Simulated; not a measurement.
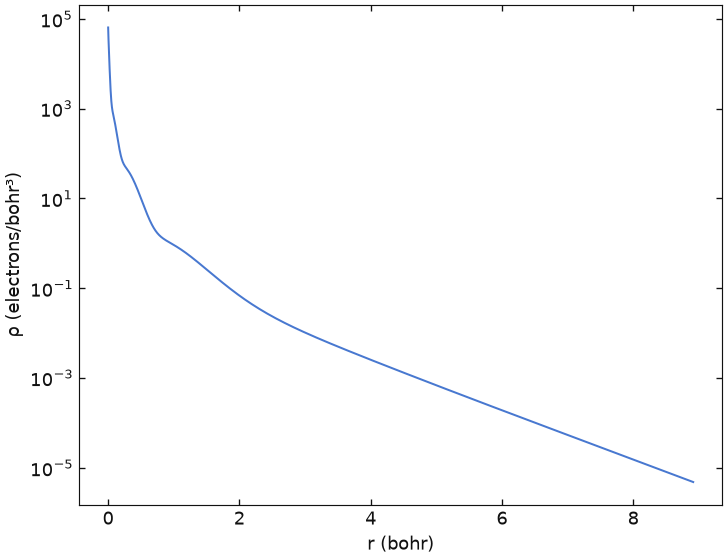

System: the neutral molybdenum atom, configuration [Kr] 4d5 5s1 (open shells shared over both j by 2j + 1). Computed with the in-house radial solver: Dirac Kohn-Sham, PBE, spin-unpolarised, spherical densities, point nucleus.

The plot shows the electron density ρ(r) on a logarithmic scale.

### Describe it and give its main numbers.

The density falls from 64000 electrons/bohr³ at the inner end (r = 0.0012 bohr) to 0.001 at r = 4.71 bohr, a common measure of the size of an atom or ion. The steps in the slope mark the shells; the radial density has its minima at 0.050, 0.22 and 0.84 bohr.

Time and hardware: the run behind this needed 0.18 s (wall time) on one thread (processor not recorded).
